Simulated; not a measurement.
# TiZn: one candidate structure, part 2 of 3

Aim: relax TiZn from this start, cinnabar type (P3_221, No. 154), and see where it ends.

DFT PBE, scalar-relativistic, plane waves, PAW.

### Step 3. Rough relaxation on the coarse mesh

The input, input.yaml:

```yaml
crystal:
  lattice:
    - [3.5991932067, 0.0, 0.0]
    - [-1.7995966034, 3.1169927501, 0.0]
    - [0.0, 0.0, 8.2455782641]
  atoms:
    - { symbol: Ti, position: [0.7198, 0.0, 0.6666666667] }
    - { symbol: Ti, position: [0.0, 0.7198, 0.3333333333] }
    - { symbol: Ti, position: [0.2802, 0.2802, 0.0] }
    - { symbol: Zn, position: [0.4889, 0.0, 0.1666666667] }
    - { symbol: Zn, position: [0.0, 0.4889, 0.8333333333] }
    - { symbol: Zn, position: [0.5111, 0.5111, 0.5] }
basis:
  ecutwfc: 420
kpoints:
  mp_grid: { grid: [6, 6, 2] }
hamiltonian:
  xc: pbe
scf:
  occupations: { method: gaussian, width: 0.1 }
  lower_state_search: "off"
output:
  forces: true
  stress: true
  eigenvalues: true
relax:
  adjacent_minimum: "off"
  f_tol: 0.04
  max_steps: 70
  cell: { stress_tol: 0.4 }
```

On the command line:

```console
$ dft run input.yaml --threads 1 --pin off --max-ram 2560MiB --backend cpu --events-out ev --progress --plain --runs-dir out
```

The program printed:

```text
Warning: RAYON_NUM_THREADS=1 ignored (pool sized by the plan → 1); use --threads N
Engine: dft, aarch64-unknown-linux-gnu
Pseudopotentials: kind: paw
Pseudopotential: Ti, paw, valence charge 12, recommended cutoff 420 eV (normal), Ti.paw
Pseudopotential: Zn, paw, valence charge 12, recommended cutoff 420 eV (normal), Zn.paw
Functional definition: PBE
  parameter kappa = 0.804
  parameter beta = 0.06672455060314922
  exchange = pbe_x(kappa = kappa, mu = beta*pi^2/3)
  correlation = pbe_c(beta = beta)
Crystal: 6 atoms, lattice volume = 92.504 Å³
Basis set: ecut = 420 eV, 1743 PW (Γ), exchange–correlation on 50×50×120 points (8 copies of the dense FFT grid, shifted against one another)
Bands: 44, of which v1, the nominal top of the filled ones, is band 36 counted from 1 (35 counted from 0)
Symmetry: 6 space group operations
Space group: P3221 (ITA 154), of the structure as read, at distance tolerance 4.5e-5 Å
k-points: 14 of 72 (time reversal used)
Non-local potential: Ti, projectors of the file, l = 0: 3, l = 1: 2, l = 2: 3, l = 3: 1
Non-local potential: Zn, projectors of the file, l = 0: 2, l = 1: 2, l = 2: 3, l = 3: 1
PAW form: soft (Blöchl's): semilocal exchange-correlation on the pseudo side does not see the compensation charge
PAW one-centre angular grid: Ti, 590 points (default); XC on 64 Gauss nodes
PAW one-centre angular grid: Zn, 590 points (default); XC on 64 Gauss nodes
Initial density: superposition of atomic densities (neutral atoms: chi_scale 0, normalization atom), corrected by the library's trained network
Initial wavefunctions: pseudopotential atomic-orbital guess
Functional: x = pbe(κ = 0.804, μ = 0.2195149727645171), c = pbe(β = 0.06672455060314922)
SCF iter   1: F=—  HF=-17447.480811 eV  |F-HF|=—  |Δ(HF+E_count)|=         —  Δρ=8.03e-3  dr2=3.16e-2  ethr=1.77e-3  ⟨swp⟩=6.1  Hψ=2527  notcnv=0
preconditioner: auto → Kerker (q_TF=auto, 2.617 Å⁻¹)  [metal: Δε(μ)=0.041 eV  Ē_g=7.240 eV  σ=0.100 eV  W_gap=0.23  n_scr=36 (ndim 8)  ℏωp=26.7 eV  f_vac=0.000  D(μ)=8.19/eV (n_scr^D=94)]
SCF iter   2: F=—  HF=-17447.473520 eV  |F-HF|=—  |Δ(HF+E_count)|=   7.29e-3  Δρ=3.21e-3  dr2=5.89e-3  ethr=4.39e-5  ⟨swp⟩=2.0  Hψ=1029  notcnv=0
SCF iter   3: F=—  HF=-17447.472468 eV  |F-HF|=—  |Δ(HF+E_count)|=   1.05e-3  Δρ=1.89e-3  dr2=2.30e-3  ethr=8.19e-6  ⟨swp⟩=2.0  Hψ=891  notcnv=0
SCF iter   4: F=—  HF=-17447.471964 eV  |F-HF|=—  |Δ(HF+E_count)|=   5.04e-4  Δρ=4.52e-4  dr2=1.68e-4  ethr=3.20e-6  ⟨swp⟩=2.0  Hψ=825  notcnv=0
SCF iter   5: F=—  HF=-17447.471965 eV  |F-HF|=—  |Δ(HF+E_count)|=   7.59e-7  Δρ=1.62e-4  dr2=1.57e-5  ethr=2.33e-7  ⟨swp⟩=2.1  Hψ=917  notcnv=0
SCF iter   6: F=—  HF=-17447.471914 eV  |F-HF|=—  |Δ(HF+E_count)|=   5.10e-5  Δρ=4.21e-5  dr2=1.56e-6  ethr=2.18e-8  ⟨swp⟩=2.9  Hψ=1128  notcnv=0
SCF iter   7: F=-17447.471914 eV  HF=-17447.471914 eV  |F-HF|=4.97e-8  |Δ(HF+E_count)|=   1.24e-7  Δρ=1.27e-5  dr2=9.19e-8  ethr=1.39e-10  ⟨swp⟩=7.9  Hψ=3102  notcnv=0
SCF 1 converged in 7 iterations: F = -17447.471914 eV  dr2 = 9.19e-8
relax step   1: F+E_penalty+E_count = -17447.47191391 eV  Δ(F+E_penalty+E_count) = +0.000e0 eV  max|allowed force component| = 7.406e0 eV/Å  Δτ_max = 0.0000 Å  P = +35.575 GPa  Ω = 92.504 Å³  (7 SCF iters, dr2 threshold 1.00e-7 eV, accepted)
Crystal: 6 atoms, lattice volume = 99.079 Å³
Basis set: ecut = 420 eV, 1937 PW (Γ), exchange–correlation on 50×50×120 points (8 copies of the dense FFT grid, shifted against one another)
Initial density: handed on by an earlier stage of this run
Initial wavefunctions: those handed on with the density
iter 1 solved again at ethr=7.05e-4 eV; its pass at ethr=3.10e-3 eV (dr2=5.07e-1 eV) is discarded
SCF iter   1: F=—  HF=-17451.964292 eV  |F-HF|=—  |Δ(HF+E_count)|=         —  Δρ=2.55e-2  dr2=5.15e-1  ethr=7.05e-4  ⟨swp⟩=1.0  Hψ=3292  notcnv=0
preconditioner: auto → Kerker (q_TF=auto, 2.587 Å⁻¹)  [metal: Δε(μ)=0.026 eV  Ē_g=7.032 eV  σ=0.100 eV  W_gap=0.14  n_scr=36 (ndim 8)  ℏωp=25.8 eV  f_vac=0.000  D(μ)=9.74/eV (n_scr^D=136)]
SCF iter   2: F=—  HF=-17451.839564 eV  |F-HF|=—  |Δ(HF+E_count)|=   1.25e-1  Δρ=1.17e-2  dr2=9.17e-2  ethr=7.05e-4  ⟨swp⟩=3.3  Hψ=1069  notcnv=0
SCF iter   3: F=—  HF=-17451.810925 eV  |F-HF|=—  |Δ(HF+E_count)|=   2.86e-2  Δρ=4.84e-3  dr2=2.01e-2  ethr=1.27e-4  ⟨swp⟩=2.0  Hψ=1055  notcnv=0  defer=1
SCF iter   4: F=—  HF=-17451.806451 eV  |F-HF|=—  |Δ(HF+E_count)|=   4.47e-3  Δρ=1.73e-3  dr2=1.58e-3  ethr=2.79e-5  ⟨swp⟩=2.0  Hψ=912  notcnv=0  defer=1
SCF iter   5: F=—  HF=-17451.806790 eV  |F-HF|=—  |Δ(HF+E_count)|=   3.39e-4  Δρ=6.38e-4  dr2=3.01e-4  ethr=2.19e-6  ⟨swp⟩=2.0  Hψ=911  notcnv=0  defer=1
SCF iter   6: F=—  HF=-17451.806744 eV  |F-HF|=—  |Δ(HF+E_count)|=   4.63e-5  Δρ=1.54e-4  dr2=1.91e-5  ethr=4.18e-7  ⟨swp⟩=2.1  Hψ=928  notcnv=0  defer=1
SCF iter   7: F=—  HF=-17451.806744 eV  |F-HF|=—  |Δ(HF+E_count)|=   1.79e-9  Δρ=4.09e-5  dr2=1.41e-6  ethr=2.66e-8  ⟨swp⟩=2.0  Hψ=928  notcnv=0  defer=1
SCF iter   8: F=-17451.806744 eV  HF=-17451.806744 eV  |F-HF|=4.03e-8  |Δ(HF+E_count)|=   2.17e-7  Δρ=1.22e-5  dr2=1.11e-7  ethr=8.33e-10  ⟨swp⟩=8.7  Hψ=2797  notcnv=0
SCF 2 converged in 8 iterations: F = -17451.806744 eV  dr2 = 1.11e-7
relax step   2: F+E_penalty+E_count = -17451.80674428 eV  Δ(F+E_penalty+E_count) = -4.335e0 eV  max|allowed force component| = 3.762e0 eV/Å  Δτ_max = 0.1949 Å  P = +14.131 GPa  Ω = 99.079 Å³  energy of the carried Pulay correction = -3.024e-3 eV  (8 SCF iters, dr2 threshold 6.00e-7 eV, accepted)
Crystal: 6 atoms, lattice volume = 101.761 Å³
Basis set: ecut = 420 eV, 1997 PW (Γ), exchange–correlation on 50×50×120 points (8 copies of the dense FFT grid, shifted against one another)
iter 1 solved again at ethr=3.21e-4 eV; its pass at ethr=3.10e-3 eV (dr2=2.31e-1 eV) is discarded
SCF iter   1: F=—  HF=-17453.644994 eV  |F-HF|=—  |Δ(HF+E_count)|=         —  Δρ=1.88e-2  dr2=2.32e-1  ethr=3.21e-4  ⟨swp⟩=1.1  Hψ=3610  notcnv=0
preconditioner: auto → Kerker (q_TF=auto, 2.575 Å⁻¹)  [metal: Δε(μ)=0.024 eV  Ē_g=6.584 eV  σ=0.100 eV  W_gap=0.13  n_scr=36 (ndim 8)  ℏωp=25.5 eV  f_vac=0.000  D(μ)=8.92/eV (n_scr^D=112)]
SCF iter   2: F=—  HF=-17453.580332 eV  |F-HF|=—  |Δ(HF+E_count)|=   6.47e-2  Δρ=9.55e-3  dr2=5.58e-2  ethr=3.21e-4  ⟨swp⟩=2.3  Hψ=840  notcnv=0
SCF iter   3: F=—  HF=-17453.564822 eV  |F-HF|=—  |Δ(HF+E_count)|=   1.55e-2  Δρ=2.43e-3  dr2=5.25e-3  ethr=7.75e-5  ⟨swp⟩=2.0  Hψ=972  notcnv=0
SCF iter   4: F=—  HF=-17453.564383 eV  |F-HF|=—  |Δ(HF+E_count)|=   4.40e-4  Δρ=1.30e-3  dr2=1.05e-3  ethr=7.30e-6  ⟨swp⟩=2.0  Hψ=952  notcnv=0
SCF iter   5: F=—  HF=-17453.564223 eV  |F-HF|=—  |Δ(HF+E_count)|=   1.60e-4  Δρ=4.31e-4  dr2=1.91e-4  ethr=1.46e-6  ⟨swp⟩=2.0  Hψ=923  notcnv=0  defer=1
SCF iter   6: F=—  HF=-17453.564158 eV  |F-HF|=—  |Δ(HF+E_count)|=   6.45e-5  Δρ=1.47e-4  dr2=2.05e-5  ethr=2.66e-7  ⟨swp⟩=2.0  Hψ=942  notcnv=0  defer=1
SCF iter   7: F=—  HF=-17453.564157 eV  |F-HF|=—  |Δ(HF+E_count)|=   1.08e-6  Δρ=3.42e-5  dr2=1.48e-6  ethr=2.85e-8  ⟨swp⟩=2.5  Hψ=950  notcnv=0  defer=1
SCF iter   8: F=-17453.564157 eV  HF=-17453.564157 eV  |F-HF|=4.03e-8  |Δ(HF+E_count)|=   3.63e-8  Δρ=1.16e-5  dr2=1.03e-7  ethr=8.33e-10  ⟨swp⟩=7.0  Hψ=2750  notcnv=0
SCF 3 converged in 8 iterations: F = -17453.564157 eV  dr2 = 1.03e-7
relax step   3: F+E_penalty+E_count = -17453.56415706 eV  Δ(F+E_penalty+E_count) = -1.757e0 eV  max|allowed force component| = 1.626e0 eV/Å  Δτ_max = 0.1947 Å  P = +5.903 GPa  Ω = 101.761 Å³  energy of the carried Pulay correction = -4.198e-3 eV  (8 SCF iters, dr2 threshold 6.00e-7 eV, accepted)
[... from here on, the SCF cycles and remarks between the steps are left out ...]
relax step   4: F+E_penalty+E_count = -17454.35094720 eV  Δ(F+E_penalty+E_count) = -7.868e-1 eV  max|allowed force component| = 5.645e-1 eV/Å  Δτ_max = 0.1660 Å  P = +1.815 GPa  Ω = 103.400 Å³  energy of the carried Pulay correction = -4.901e-3 eV  (8 SCF iters, dr2 threshold 6.00e-7 eV, accepted)
relax step   5: F+E_penalty+E_count = -17454.73357756 eV  Δ(F+E_penalty+E_count) = -3.826e-1 eV  max|allowed force component| = 4.164e-1 eV/Å  Δτ_max = 0.0728 Å  P = +0.513 GPa  Ω = 103.139 Å³  energy of the carried Pulay correction = -4.790e-3 eV  (7 SCF iters, dr2 threshold 6.00e-7 eV, accepted)
relax step   6: F+E_penalty+E_count = -17455.08821387 eV  Δ(F+E_penalty+E_count) = -3.546e-1 eV  max|allowed force component| = 1.539e-1 eV/Å  Δτ_max = 0.0546 Å  P = -0.304 GPa  Ω = 102.064 Å³  energy of the carried Pulay correction = -4.329e-3 eV  (8 SCF iters, dr2 threshold 6.00e-7 eV, accepted)
relax step   7: F+E_penalty+E_count = -17455.37961518 eV  Δ(F+E_penalty+E_count) = -2.914e-1 eV  max|allowed force component| = 2.830e-1 eV/Å  Δτ_max = 0.0340 Å  P = -1.317 GPa  Ω = 100.262 Å³  energy of the carried Pulay correction = -3.546e-3 eV  (7 SCF iters, dr2 threshold 6.00e-7 eV, accepted)
relax step   8: F+E_penalty+E_count = -17455.87408042 eV  Δ(F+E_penalty+E_count) = -4.945e-1 eV  max|allowed force component| = 5.116e-1 eV/Å  Δτ_max = 0.0197 Å  P = -1.982 GPa  Ω = 97.738 Å³  energy of the carried Pulay correction = -2.424e-3 eV  (6 SCF iters, dr2 threshold 6.00e-7 eV, accepted)
relax step   9: F+E_penalty+E_count = -17456.42994401 eV  Δ(F+E_penalty+E_count) = -5.559e-1 eV  max|allowed force component| = 6.839e-1 eV/Å  Δτ_max = 0.0112 Å  P = -1.474 GPa  Ω = 94.523 Å³  energy of the carried Pulay correction = -9.511e-4 eV  (6 SCF iters, dr2 threshold 6.00e-7 eV, accepted)
relax step  10: F+E_penalty+E_count = -17456.90280717 eV  Δ(F+E_penalty+E_count) = -4.729e-1 eV  max|allowed force component| = 2.594e-1 eV/Å  Δτ_max = 0.0351 Å  P = +0.807 GPa  Ω = 90.417 Å³  energy of the carried Pulay correction = +1.005e-3 eV  (7 SCF iters, dr2 threshold 6.00e-7 eV, accepted)
relax step  11: F+E_penalty+E_count = -17456.56381920 eV  Δ(F+E_penalty+E_count) = +3.390e-1 eV  max|allowed force component| = 1.146e0 eV/Å  Δτ_max = 0.1660 Å  P = +1.870 GPa  Ω = 88.575 Å³  energy of the carried Pulay correction = +1.912e-3 eV  (7 SCF iters, dr2 threshold 6.00e-7 eV, rejected (line search))
relax step  12: F+E_penalty+E_count = -17456.97655271 eV  Δ(F+E_penalty+E_count) = -7.375e-2 eV  max|allowed force component| = 4.601e-3 eV/Å  Δτ_max = 0.0455 Å  P = -1.135 GPa  Ω = 90.621 Å³  energy of the carried Pulay correction = +9.061e-4 eV  (9 SCF iters, accepted)
relax step  13: F+E_penalty+E_count = -17456.97923988 eV  Δ(F+E_penalty+E_count) = -2.687e-3 eV  max|allowed force component| = 4.045e-4 eV/Å  Δτ_max = 0.0007 Å  P = +0.042 GPa  Ω = 90.032 Å³  energy of the carried Pulay correction = +1.194e-3 eV  (6 SCF iters, dr2 threshold 6.00e-7 eV, accepted)
relax step  14: F+E_penalty+E_count = -17457.26502564 eV  Δ(F+E_penalty+E_count) = -2.858e-1 eV  max|allowed force component| = 4.025e-4 eV/Å  Δτ_max = 0.0000 Å  P = +4.605 GPa  Ω = 90.032 Å³  stress off target by 6.89e0 GPa  SCF on the basis re-selected at this cell (its energy is not comparable with the rows above)  (7 SCF iters)
relax step  15: F+E_penalty+E_count = -17457.33957278 eV  Δ(F+E_penalty+E_count) = -7.455e-2 eV  max|allowed force component| = 7.244e-5 eV/Å  Δτ_max = 0.0001 Å  P = +1.313 GPa  Ω = 92.301 Å³  energy of the carried Pulay correction = -9.259e-4 eV  (6 SCF iters, dr2 threshold 6.00e-7 eV, accepted)
relax step  16: F+E_penalty+E_count = -17457.34748020 eV  Δ(F+E_penalty+E_count) = -7.907e-3 eV  max|allowed force component| = 8.384e-5 eV/Å  Δτ_max = 0.0000 Å  P = +0.080 GPa  Ω = 93.250 Å³  energy of the carried Pulay correction = -1.307e-3 eV  (6 SCF iters, dr2 threshold 6.00e-7 eV, accepted)
iter 1 solved again at ethr=1.90e-8 eV; its pass at ethr=3.10e-3 eV (dr2=1.36e-5 eV) is discarded
SCF iter   1: F=—  HF=-17457.347943 eV  |F-HF|=—  |Δ(HF+E_count)|=         —  Δρ=5.84e-4  dr2=7.13e-6  ethr=1.90e-8  ⟨swp⟩=3.1  Hψ=3992  notcnv=0
preconditioner: auto → Resta (q_TF=auto, 2.613 Å⁻¹)  ε∞=17.8  [insulator: Δε(μ)=0.233 eV  Ē_g=6.494 eV  σ=0.100 eV  W_gap=0.58  n_scr=22 (ndim 8)  ℏωp=26.6 eV  f_vac=0.000  D(μ)=1.39/eV (n_scr^D=8)  ε∞_Penn≈17.8]
SCF iter   2: F=—  HF=-17457.348573 eV  |F-HF|=—  |Δ(HF+E_count)|=   6.31e-4  Δρ=3.02e-4  dr2=3.77e-6  ethr=9.91e-9  ⟨swp⟩=2.0  Hψ=828  notcnv=0
SCF iter   3: F=—  HF=-17457.348775 eV  |F-HF|=—  |Δ(HF+E_count)|=   2.02e-4  Δρ=7.08e-5  dr2=1.52e-7  ethr=5.24e-9  ⟨swp⟩=2.0  Hψ=879  notcnv=0
SCF iter   4: F=—  HF=-17457.348786 eV  |F-HF|=—  |Δ(HF+E_count)|=   1.11e-5  Δρ=6.58e-6  dr2=1.18e-8  ethr=2.12e-10  ⟨swp⟩=2.0  Hψ=951  notcnv=0
iter 5 did not close the SCF: its close was put off for the readings that it lacked (scf_convergence_deferred on its scf_iter line)
SCF iter   5: F=-17457.348786 eV  HF=-17457.348786 eV  |F-HF|=7.21e-9  |Δ(HF+E_count)|=   7.97e-8  Δρ=2.26e-6  dr2=8.02e-10  ethr=1.63e-11  ⟨swp⟩=2.0  Hψ=880  notcnv=0
SCF iter   6: F=-17457.348786 eV  HF=-17457.348786 eV  |F-HF|=6.55e-11  |Δ(HF+E_count)|=   7.33e-9  Δρ=4.09e-7  dr2=1.21e-10  ethr=1.11e-12  ⟨swp⟩=2.1  Hψ=2019  notcnv=0
SCF 17 converged in 6 iterations: F = -17457.348786 eV  dr2 = 1.21e-10
relax step  17: F+E_penalty+E_count = -17457.34878582 eV  Δ(F+E_penalty+E_count) = -1.306e-3 eV  max|allowed force component| = 8.395e-5 eV/Å  Δτ_max = 0.0000 Å  P = +0.079 GPa  Ω = 93.250 Å³  stress off target by 1.44e-1 GPa  SCF on the basis re-selected at this cell (its energy is not comparable with the rows above)  (6 SCF iters)
basis re-selected at this cell: Δ(F+E_penalty+E_count) = -1.306e-3 eV, ΔP = -0.001 GPa vs the last step (what re-selecting the basis moved, of the pressure what is left beyond the Pulay correction that the steps carried, after the strain that the cell walked since its last selection, with what the two solves' SCF thresholds leave and, on support functions, any second-order correction that the steps lacked; it is no measure of the basis error at this ecutwfc). This SCF's stress stands 1.44e-1 GPa from its target on what of the cell is left free (relax.cell.stress_tol is 4.00e-1 GPa) and its largest allowed force component is 8.40e-5 eV/Å (relax.f_tol is 4.00e-2 eV/Å): within both
SCF converged after 6 iterations
Free energy (F): -17457.348786 eV
Harris-Foulkes:  -17457.348786 eV  (|F-HF|=6.55e-11)
Internal energy: -17457.341843 eV  (E = F + TS)
E sigma→0 (E₀):  -17457.345315 eV
Entropy (-TS):   -0.006943 eV (-1.157 meV/atom)
Fermi energy:    12.637864 eV
--- Per-component energies (eV) ---
  E_band       = -276.403050
  E_kinetic    = 1210.141964
  E_local      = -6861.090800  (includes V_loc(G=0)·N_el)
  E_nonlocal   = 1846.351569
  E_hartree    = 2862.948602
  E_xc         = -709.007202
  E_vxc        = -528.143436  (∫ρ·V_xc dr)
  E_paw        = -8606.690082  (= ΣΔE_a)
  E_vpaw       = -1669.557932  (= ΣTr[D̂ρ^β])
  E_aug_tail   = -0.000755  (compensation charges beyond the density's cutoff)
  E_ewald      = -7199.995140
  E_smearing   = -0.006943  (= −TS)
  E_closure    = -0.000000  (closes the sum)
  Σ components = -17457.348786   (vs F -17457.348786, Δ=0.00e0)
--- Forces (eV/Å), atoms counted from 1 ---
  atom   1  Ti     0.00008395     0.00000000     0.00000000
  atom   2  Ti    -0.00004198     0.00007270    -0.00000000
  atom   3  Ti    -0.00004198    -0.00007270     0.00000000
  atom   4  Zn     0.00007036     0.00000000     0.00000000
  atom   5  Zn    -0.00003518     0.00006093    -0.00000000
  atom   6  Zn    -0.00003518    -0.00006093    -0.00000000
  max |Σ_I F_I| component: 6.78e-21 eV/Å
--- Stress (GPa, compression-positive) ---
        0.143666       0.000000      -0.000000
        0.000000       0.143666       0.000000
       -0.000000       0.000000      -0.050628
  P = ⅓ Tr σ = 0.0789 GPa (0.789 kbar)
--- Band table (eV; the first three rows and the last of 14) ---
  k-point 0: bands = ["-44.2383", "-44.2022", "-44.2022", "-20.5171", "-20.5171", "-20.5171", "-20.5170", "-20.5078", "-20.5078", "-20.4152", "-20.4152", "-20.3999", "4.3311", "5.4489", "5.4489", "5.6021", "5.6021", "5.6749", "5.6749", "5.6749", "5.6749", "5.9112", "5.9112", "5.9208", "5.9684", "5.9684", "5.9684", "5.9684", "8.6357", "8.6357", "11.4299", "11.4299", "11.4299", "11.4299", "12.2015", "12.2015", "14.2312", "14.2312", "14.2312", "14.2312", "14.4495", "14.4495", "14.8753", "14.8753"]
  k-point 1: bands = ["-44.2261", "-44.2261", "-44.1905", "-20.5495", "-20.5495", "-20.5372", "-20.4500", "-20.4499", "-20.4499", "-20.4499", "-20.4409", "-20.4409", "5.5228", "5.5228", "5.6007", "5.6028", "5.6028", "5.6268", "5.6268", "5.6268", "5.6268", "5.8381", "5.8381", "5.8381", "5.8381", "6.0127", "6.0127", "6.1666", "6.1666", "10.4995", "10.5237", "10.5237", "12.2711", "12.2712", "12.2712", "12.2712", "13.6598", "13.6598", "14.0789", "14.0790", "14.0790", "14.0790", "14.7455", "15.5975"]
  k-point 2: bands = ["-44.2354", "-44.2039", "-44.2033", "-20.5583", "-20.5436", "-20.5373", "-20.4886", "-20.4817", "-20.4520", "-20.4333", "-20.4182", "-20.4060", "4.6403", "5.4846", "5.5029", "5.5413", "5.5758", "5.6773", "5.6957", "5.7042", "5.7217", "5.8053", "5.8696", "5.8947", "5.9048", "5.9172", "5.9905", "6.0641", "8.8030", "8.8106", "10.8462", "11.3134", "11.4727", "11.6928", "12.1831", "12.2164", "13.5036", "13.7268", "14.1506", "14.4572", "14.5786", "14.6177", "14.7134", "14.7960"]
  k-point 13: bands = ["-44.2139", "-44.2139", "-44.2139", "-20.5791", "-20.5791", "-20.5791", "-20.4397", "-20.4397", "-20.4397", "-20.4277", "-20.4277", "-20.4277", "5.6470", "5.6470", "5.6470", "5.7012", "5.7012", "5.7012", "5.7495", "5.7495", "5.7495", "5.8067", "5.8067", "5.8067", "5.8487", "5.8487", "5.8487", "8.4577", "8.4577", "8.4577", "9.6293", "9.6293", "9.6293", "12.6238", "12.6238", "12.6238", "12.8563", "12.8563", "12.8563", "14.0780", "14.0780", "14.0781", "14.4268", "14.4268"]
--- Relaxed structure (15 steps of the walk, 14 accepted, 2 SCFs on fresh bases) ---
  F+E_penalty+E_count = -17457.34878582 eV   max|allowed force component| = 8.395e-5 eV/Å   (the final SCF, on the basis selected at the relaxed cell)
  cell:  # Å, volume = 93.2503 Å³
    - [4.434975382684285, 3.5570885097740656e-11, 1.1097195971171776e-28]
    - [-2.2174876913729484, 3.8408013465454176, -1.1981108537114955e-17]
    - [5.084525349013932e-28, -3.169438495785614e-17, 5.474408636622413]
  atoms:
    - { symbol: Ti, position: [0.6666653739991882, -2.3841044607654594e-18, 0.6666666666666665] }
    - { symbol: Ti, position: [1.123976397987279e-16, 0.6666653739991881, 0.33333333333333326] }
    - { symbol: Ti, position: [0.3333346260008121, 0.33333462600081204, 7.43329343194289e-19] }
    - { symbol: Zn, position: [0.6666649591393066, 1.431228383829699e-17, 0.16666666666666663] }
    - { symbol: Zn, position: [1.1446064580304625e-16, 0.6666649591393063, 0.8333333333333331] }
    - { symbol: Zn, position: [0.3333350408606936, 0.3333350408606936, 0.4999999999999999] }
```

Run time: 2.1 min. Hardware: 1 thread of Arm Neoverse V2, shared host; peak memory 0.36 GiB.

Relaxation path:

| step | E - E(step 1) (eV/cell) | largest force component (eV/Å) | pressure (GPa) | volume (Å³) |
| --- | --- | --- | --- | --- |
| 1 | 0.0000 | 7.4059 | 35.57 | 92.50 |
| 2 | -4.3348 | 3.7620 | 14.13 | 99.08 |
| 3 | -6.0922 | 1.6263 | 5.90 | 101.76 |
| 4 | -6.8790 | 0.5645 | 1.81 | 103.40 |
| 5 | -7.2617 | 0.4164 | 0.51 | 103.14 |
| 6 | -7.6163 | 0.1539 | -0.30 | 102.06 |
| 7 | -7.9077 | 0.2830 | -1.32 | 100.26 |
| 8 | -8.4022 | 0.5116 | -1.98 | 97.74 |
| 9 | -8.9580 | 0.6839 | -1.47 | 94.52 |
| 10 | -9.4309 | 0.2594 | 0.81 | 90.42 |
| 11 | -9.0919 | 1.1464 | 1.87 | 88.58 |
| 12 | -9.5046 | 0.0046 | -1.14 | 90.62 |
| 13 | -9.5073 | 0.0004 | 0.04 | 90.03 |
| 14 | -9.7931 | 0.0004 | 4.61 | 90.03 |
| 15 | -9.8677 | 0.0001 | 1.31 | 92.30 |
| 16 | -9.8756 | 0.0001 | 0.08 | 93.25 |
| 17 | -9.8769 | 0.0001 | 0.08 | 93.25 |

Step 1 is the start. Steps 14, 17 each repeat the geometry before them on a plane-wave basis chosen anew, so the energy can jump there without any move. Step 11 was tried and not accepted.

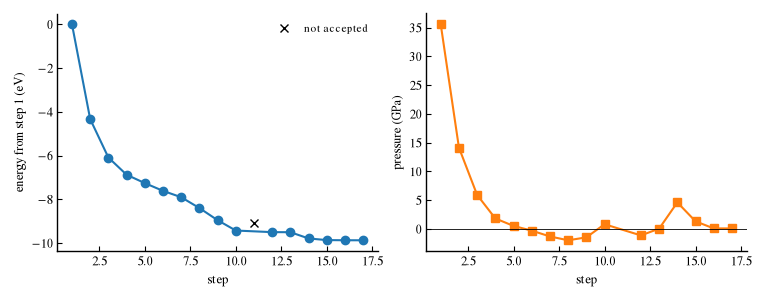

Energy and pressure along the relaxation.

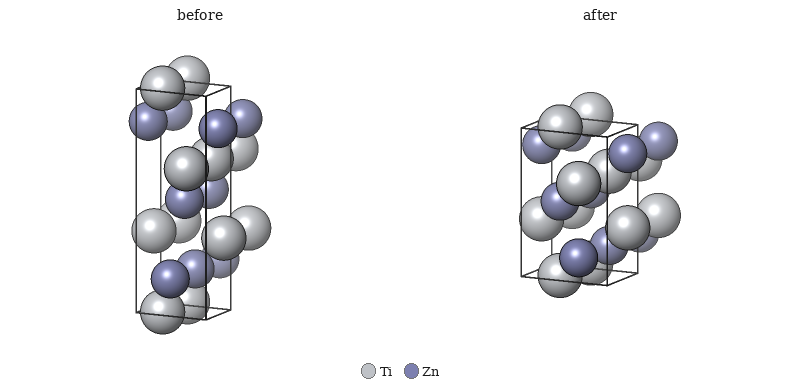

Before and after, at one scale.

|  | before | after | change |
| --- | --- | --- | --- |
| a (Å) | 3.599 | 4.435 | +23.2 % |
| b (Å) | 3.599 | 4.435 | +23.2 % |
| c (Å) | 8.246 | 5.474 | -33.6 % |
| volume (Å³/atom) | 15.42 | 15.54 | +0.8 % |
| shortest distance (Å) | 2.056 | 2.718 | +32.2 % |
| space group (0.01 Å) | P3_221 | R-3m | changed |

(Part 2 of 3 ends here.)
